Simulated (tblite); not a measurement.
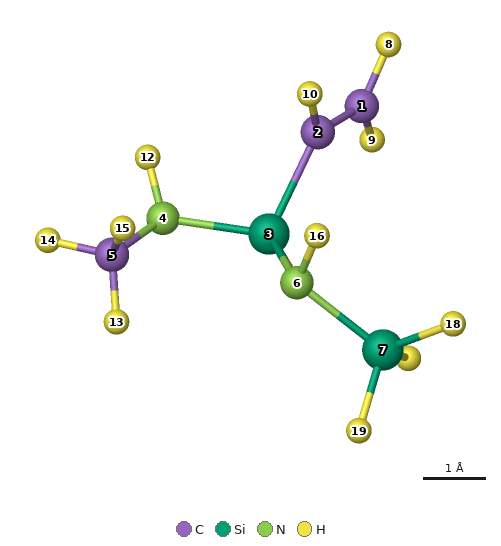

**Figure 1.** The structure as given in the input (ball-and-stick view, seen at a tilt; atoms are numbered from 1 in the order of the input). Bond lengths as drawn: C–C 1.32 Å, C–H 1.07 to 1.12 Å, C–N 1.46 Å, C–Si 1.85 Å, H–N 1.04 to 1.08 Å, H–Si 1.44 to 1.49 Å and N–Si 1.76 to 1.79 Å.

## Run report: C₃H₁₂N₂Si₂, geometry relaxation (part 1 of 2)

The run: geometry relaxation of C₃H₁₂N₂Si₂. Method and program: GFN2-xTB geometry optimisation, gas phase (tblite 0.8.0).

It belongs to a series of runs on one base structure; here: constitutional isomer.

What the program printed
```
step      E/eV     max force
  0    -594.05285    2.234
  1    -594.26037    1.244
  2    -594.33808    1.136
  3    -594.40569    0.759
  4    -594.44943    0.652
  5    -594.48046    0.654
  6    -594.51286    0.459
  7    -594.54754    0.474
  8    -594.57036    0.363
  9    -594.58777    0.238
 10    -594.60361    0.286
 11    -594.62000    0.334
 12    -594.63709    0.308
 13    -594.65494    0.327
 14    -594.66989    0.322
 15    -594.68032    0.407
 16    -594.68875    0.360
 17    -594.69760    0.193
 18    -594.70551    0.157
 19    -594.70961    0.163
 20    -594.71680    0.217
 21    -594.72328    0.220
 22    -594.73045    0.172
 23    -594.73613    0.164
 24    -594.74062    0.131
 25    -594.74464    0.139
 26    -594.74871    0.138
 27    -594.75368    0.164
 28    -594.76005    0.172
 29    -594.76726    0.194
 30    -594.77460    0.186
 31    -594.78191    0.195
 32    -594.78957    0.192
 33    -594.79752    0.187
 34    -594.80363    0.192
 35    -594.80529    0.324
 36    -594.80941    0.106
 37    -594.81127    0.096
 38    -594.81363    0.122
 39    -594.81554    0.129
 40    -594.81768    0.103
 41    -594.81968    0.102
 42    -594.82198    0.105
 43    -594.82457    0.121
 44    -594.82670    0.092
 45    -594.82781    0.090
 46    -594.82843    0.071
 47    -594.82907    0.068
 48    -594.83036    0.082
 49    -594.83204    0.096
 50    -594.83396    0.086
 51    -594.83551    0.101
 52    -594.83691    0.095
 53    -594.83867    0.092
 54    -594.84096    0.118
 55    -594.84352    0.122
 56    -594.84612    0.128
 57    -594.84889    0.136
 58    -594.85205    0.155
 59    -594.85528    0.108
 60    -594.85619    0.240
 61    -594.85957    0.088
 62    -594.86101    0.080
 63    -594.86481    0.107
 64    -594.86756    0.104
 65    -594.87103    0.104
 66    -594.87244    0.078
 67    -594.87329    0.076
 68    -594.87405    0.068
 69    -594.87504    0.086
 70    -594.87551    0.061
 71    -594.87585    0.038
 72    -594.87615    0.041
 73    -594.87650    0.040
 74    -594.87686    0.042
 75    -594.87720    0.042
 76    -594.87751    0.043
 77    -594.87777    0.031
 78    -594.87797    0.033
 79    -594.87817    0.030
 80    -594.87837    0.035
 81    -594.87855    0.033
 82    -594.87871    0.036
 83    -594.87888    0.026
 84    -594.87911    0.032
 85    -594.87934    0.028
 86    -594.87951    0.028
 87    -594.87964    0.031
 88    -594.87981    0.030
 89    -594.88003    0.028
 90    -594.88023    0.027
 91    -594.88039    0.029
 92    -594.88052    0.030
 93    -594.88071    0.031
 94    -594.88097    0.032
 95    -594.88121    0.031
 96    -594.88139    0.027
 97    -594.88154    0.032
 98    -594.88177    0.038
 99    -594.88215    0.047
100    -594.88262    0.048
101    -594.88300    0.032
102    -594.88324    0.030
103    -594.88343    0.032
104    -594.88371    0.040
105    -594.88407    0.046
106    -594.88440    0.039
107    -594.88463    0.053
108    -594.88481    0.055
109    -594.88502    0.046
110    -594.88531    0.040
111    -594.88564    0.036
112    -594.88578    0.037
113    -594.88590    0.029
114    -594.88603    0.031
115    -594.88622    0.036
116    -594.88638    0.035
117    -594.88657    0.036
118    -594.88687    0.041
119    -594.88739    0.064
120    -594.88809    0.065
121    -594.88893    0.071
122    -594.88969    0.062
123    -594.89038    0.053
124    -594.89082    0.059
125    -594.89158    0.049
126    -594.89201    0.040
127    -594.89235    0.046
128    -594.89262    0.058
129    -594.89297    0.044
130    -594.89339    0.042
131    -594.89384    0.043
132    -594.89421    0.038
133    -594.89457    0.044
134    -594.89498    0.038
135    -594.89545    0.037
136    -594.89582    0.043
137    -594.89612    0.046
138    -594.89642    0.038
139    -594.89673    0.035
140    -594.89705    0.040
141    -594.89734    0.049
142    -594.89773    0.056
143    -594.89817    0.054
144    -594.89855    0.046
145    -594.89878    0.028
146    -594.89893    0.029
147    -594.89907    0.036
148    -594.89923    0.043
149    -594.89942    0.035
150    -594.89958    0.021
151    -594.89968    0.019
152    -594.89976    0.020
153    -594.89983    0.019
154    -594.89992    0.020
155    -594.90003    0.027
156    -594.90015    0.028
157    -594.90025    0.022
158    -594.90032    0.016
159    -594.90038    0.016
160    -594.90043    0.016
161    -594.90047    0.014
162    -594.90052    0.016
163    -594.90059    0.016
164    -594.90067    0.017
165    -594.90077    0.025
166    -594.90091    0.032
167    -594.90110    0.034
168    -594.90133    0.028
169    -594.90155    0.025
170    -594.90173    0.026
171    -594.90189    0.028
172    -594.90213    0.039
173    -594.90247    0.046
174    -594.90287    0.046
175    -594.90332    0.039
176    -594.90359    0.034
177    -594.90376    0.032
178    -594.90392    0.026
179    -594.90411    0.023
180    -594.90419    0.023
181    -594.90427    0.024
182    -594.90434    0.024
183    -594.90441    0.020
184    -594.90449    0.020
185    -594.90452    0.022
186    -594.90456    0.014
187    -594.90463    0.015
188    -594.90468    0.017
189    -594.90474    0.012
190    -594.90477    0.015
191    -594.90480    0.017
192    -594.90484    0.016
193    -594.90490    0.018
194    -594.90498    0.024
195    -594.90507    0.034
196    -594.90520    0.043
197    -594.90541    0.044
198    -594.90572    0.045
199    -594.90608    0.046
200    -594.90636    0.055
201    -594.90670    0.059
202    -594.90699    0.054
203    -594.90732    0.044
204    -594.90755    0.039
205    -594.90785    0.048
206    -594.90818    0.057
207    -594.90842    0.092
208    -594.90895    0.079
209    -594.90941    0.041
210    -594.90982    0.086
211    -594.91017    0.055
212    -594.91052    0.047
213    -594.91095    0.081
214    -594.91123    0.049
215    -594.91145    0.035
216    -594.91166    0.047
217    -594.91179    0.032
218    -594.91195    0.025
219    -594.91209    0.040
220    -594.91218    0.018
221    -594.91225    0.038
222    -594.91230    0.021
223    -594.91232    0.013
224    -594.91234    0.012
225    -594.91236    0.018
226    -594.91239    0.019
227    -594.91242    0.013
228    -594.91244    0.009
```

Trajectory as extended XYZ (Å, eV, eV/Å), 12 of the 229 frames kept, from step=0 to step=228
```
19
Properties=species:S:1:pos:R:3:forces:R:3 step=0 energy=-594.05285
C    -0.4232    2.8748    0.1130   -0.4360   0.7730   1.3450
C    -0.5182    1.6907    0.6850    0.0140   0.0360   0.4580
Si   -0.1756    0.1185   -0.2227   -0.5350  -0.6210  -0.7990
N    -1.7322   -0.6664   -0.4962    0.5430   0.4620   0.7410
C    -1.8155   -2.0373   -0.0072   -1.5540  -0.1640  -0.9820
N     0.9747   -0.8185    0.7390    0.9750   1.6470   1.1520
Si    2.6695   -0.5847    0.1962   -0.3490  -0.7740   0.5400
H    -0.6403    3.7414    0.7564    0.1930  -0.0660  -0.7330
H    -0.1702    3.0367   -0.9134    0.0350  -0.0220  -0.0640
H    -0.7849    1.6008    1.7514    0.0910   0.3050  -0.5400
H     0.3746    0.4520   -1.5631   -0.2010  -0.2840   0.2940
H    -2.5408   -0.1035   -0.1658    0.8030  -0.6690  -0.3310
H    -1.1276   -2.6926   -0.5596    0.0310   0.4620   0.4710
H    -2.8429   -2.3792   -0.2804    0.5210  -0.0850   0.2990
H    -1.7142   -2.1053    1.0708    0.2740  -0.2560   0.0700
H     0.9371   -0.4360    1.7445   -0.0700  -1.0270  -1.7650
H     2.7772    0.2156   -1.0021    0.0390   0.1970  -0.2150
H     3.5030    0.0155    1.2442   -0.1650   0.0780   0.0540
H     3.2399   -1.9133   -0.0671   -0.2060   0.0090   0.0040
19
Properties=species:S:1:pos:R:3:forces:R:3 step=21 energy=-594.72328
C    -0.4669    3.0747    0.1453   -0.0280  -0.0360   0.0080
C    -0.5920    1.8576    0.6504   -0.0100   0.0280  -0.0050
Si   -0.2365    0.2228   -0.2396    0.0450   0.1660   0.0450
N    -1.6818   -0.7065   -0.1810    0.0280   0.1030   0.0460
C    -1.8490   -2.1232    0.0195    0.0370   0.0170   0.0120
N     1.0958   -0.5237    0.5970    0.0460  -0.0610  -0.0470
Si    2.7826   -0.6001    0.2085    0.0180  -0.0360   0.0270
H    -0.6225    3.9677    0.7419    0.0010  -0.0950  -0.1460
H    -0.2110    3.2339   -0.8929    0.0090  -0.0040   0.1230
H    -0.8632    1.7847    1.7031    0.0330  -0.0170  -0.1030
H     0.2367    0.3579   -1.6187   -0.0070   0.0660  -0.0300
H    -2.5562   -0.2135   -0.1587   -0.0530   0.0930   0.0830
H    -1.0614   -2.6644   -0.4964    0.0560  -0.0340  -0.0790
H    -2.8195   -2.4384   -0.3656    0.0770  -0.0820  -0.0240
H    -1.7925   -2.3880    1.0796   -0.0640  -0.0590   0.0940
H     0.8600   -0.9072    1.5010    0.0200   0.0090  -0.0750
H     3.0439    0.1580   -1.0228   -0.1020  -0.0850   0.1750
H     3.5872   -0.0646    1.3243   -0.1170  -0.0100  -0.0860
H     3.1363   -2.0184    0.0279    0.0100   0.0360  -0.0180
19
Properties=species:S:1:pos:R:3:forces:R:3 step=41 energy=-594.81968
C    -0.4793    3.1322    0.0736    0.0280   0.0150   0.0420
C    -0.5954    1.9380    0.6277   -0.0570  -0.0040  -0.0230
Si   -0.2552    0.2951   -0.2240    0.0640  -0.0410  -0.0110
N    -1.6273   -0.6562    0.1759   -0.0610   0.0570   0.0340
C    -1.7209   -2.0893    0.0501   -0.0290  -0.0220  -0.0440
N     1.0380   -0.6502    0.4458    0.0570  -0.0300   0.0670
Si    2.7471   -0.6839    0.2159    0.0320  -0.0240   0.0230
H    -0.7111    4.0391    0.6114    0.0110   0.0640  -0.0100
H    -0.1408    3.2679   -0.9413   -0.0060  -0.0590   0.0140
H    -0.9490    1.8868    1.6515    0.0310   0.0330   0.0200
H     0.0763    0.4890   -1.6398   -0.0130  -0.0240  -0.0270
H    -2.5274   -0.2101    0.2202   -0.0700   0.0000   0.0310
H    -0.8000   -2.4714   -0.3813    0.0240  -0.0260   0.0210
H    -2.5536   -2.3775   -0.5920   -0.0240  -0.0520  -0.0840
H    -1.8696   -2.5609    1.0281   -0.0180   0.0230   0.0120
H     0.7251   -1.2012    1.2321    0.0490   0.0070  -0.0260
H     3.0338    0.0761   -0.9955    0.0080   0.0170   0.0100
H     3.4367   -0.1260    1.3879    0.0030   0.0480  -0.0300
H     3.1630   -2.0882    0.0767   -0.0300   0.0190  -0.0180
19
Properties=species:S:1:pos:R:3:forces:R:3 step=62 energy=-594.86101
C    -0.4134    3.0751    0.0553    0.0420   0.0110  -0.0210
C    -0.5752    1.9220    0.6801   -0.0260   0.0210  -0.0180
Si   -0.2994    0.2547   -0.1518    0.0420   0.0190   0.0200
N    -1.6698   -0.6974    0.2653    0.0490   0.0230   0.0330
C    -1.7811   -2.1103   -0.0055    0.0000   0.0400   0.0020
N     1.0475   -0.6319    0.4959    0.0230  -0.0230  -0.0020
Si    2.7476   -0.5915    0.2004    0.0270  -0.0070  -0.0070
H    -0.5622    4.0353    0.5263    0.0060  -0.0010   0.0300
H    -0.1115    3.1038   -0.9777   -0.0100   0.0500  -0.0620
H    -0.8667    1.9495    1.7232   -0.0160  -0.0600   0.0050
H     0.0026    0.4244   -1.5811   -0.0460  -0.0070   0.0240
H    -2.5628   -0.2415    0.3699   -0.0080  -0.0700  -0.0370
H    -0.7855   -2.4991   -0.2037   -0.0100  -0.0220   0.0330
H    -2.4093   -2.3273   -0.8743   -0.0250   0.0430  -0.0370
H    -2.2017   -2.6329    0.8583   -0.0070  -0.0060   0.0060
H     0.7826   -1.2125    1.2762    0.0220  -0.0170   0.0380
H     2.9663    0.1664   -1.0293   -0.0240  -0.0270   0.0350
H     3.4924    0.0084    1.3165   -0.0520   0.0590   0.0040
H     3.1900   -1.9862    0.0789    0.0130  -0.0250  -0.0470
19
Properties=species:S:1:pos:R:3:forces:R:3 step=83 energy=-594.87888
C    -0.3587    3.0472    0.0414    0.0010   0.0070  -0.0010
C    -0.5432    1.9053    0.6813   -0.0020   0.0050   0.0000
Si   -0.3068    0.2099   -0.1021    0.0070  -0.0030  -0.0060
N    -1.6704   -0.7328    0.3717    0.0150   0.0000  -0.0070
C    -1.8175   -2.1134   -0.0277   -0.0060   0.0120   0.0000
N     1.0556   -0.6667    0.5253    0.0020  -0.0130   0.0110
Si    2.7439   -0.5392    0.1870    0.0050  -0.0020   0.0030
H    -0.4779    4.0115    0.5133    0.0070   0.0040   0.0100
H    -0.0800    3.0715   -0.9997   -0.0020  -0.0070  -0.0030
H    -0.8159    1.9498    1.7292   -0.0140  -0.0200  -0.0010
H    -0.0648    0.3343   -1.5450    0.0010   0.0070  -0.0160
H    -2.5635   -0.2658    0.4189    0.0100  -0.0050   0.0010
H    -0.8326   -2.5728   -0.0631   -0.0060   0.0160   0.0180
H    -2.2757   -2.2178   -1.0167   -0.0150  -0.0030  -0.0140
H    -2.4334   -2.6507    0.6962   -0.0100  -0.0110   0.0180
H     0.8324   -1.2145    1.3427    0.0120  -0.0050  -0.0220
H     2.8761    0.2087   -1.0589    0.0010  -0.0050   0.0000
H     3.4508    0.1487    1.2760   -0.0020   0.0040  -0.0030
H     3.2716   -1.9042    0.0531   -0.0050   0.0180   0.0120
19
Properties=species:S:1:pos:R:3:forces:R:3 step=104 energy=-594.88371
C    -0.3380    3.0302    0.0677    0.0180   0.0010   0.0010
C    -0.5411    1.8699    0.6669   -0.0170   0.0160   0.0030
Si   -0.2946    0.1899   -0.1435    0.0150  -0.0030  -0.0010
N    -1.6637   -0.7262    0.3654    0.0020   0.0130  -0.0110
C    -1.8597   -2.1079   -0.0031   -0.0050   0.0020   0.0240
N     1.0709   -0.6927    0.4677    0.0090  -0.0220  -0.0110
Si    2.7633   -0.4983    0.1864    0.0150   0.0350   0.0120
H    -0.4697    3.9783    0.5686    0.0010   0.0070  -0.0210
H    -0.0268    3.0823   -0.9632    0.0080   0.0170   0.0050
H    -0.8563    1.8822    1.7037    0.0090  -0.0030   0.0170
H    -0.0596    0.3183   -1.5890   -0.0240   0.0050   0.0180
H    -2.5419   -0.2324    0.4192   -0.0080  -0.0050  -0.0070
H    -0.8947   -2.6085    0.0073    0.0020  -0.0030  -0.0170
H    -2.2937   -2.2192   -1.0024   -0.0080  -0.0180  -0.0110
H    -2.5190   -2.5970    0.7175    0.0020  -0.0100  -0.0030
H     0.8412   -1.2873    1.2487    0.0120  -0.0110   0.0100
H     2.9121    0.1980   -1.0869   -0.0100   0.0030  -0.0140
H     3.4138    0.2721    1.2570   -0.0250  -0.0050  -0.0070
H     3.3476   -1.8426    0.1350    0.0040  -0.0200   0.0140
```

Timing: the GFN2-xTB geometry optimisation behind this (19 atoms in its input) needed 3.1 s (wall time) on one thread of Arm Neoverse N1, with a peak memory of 0.18 GiB. The host was shared with other jobs, which can slow a run.
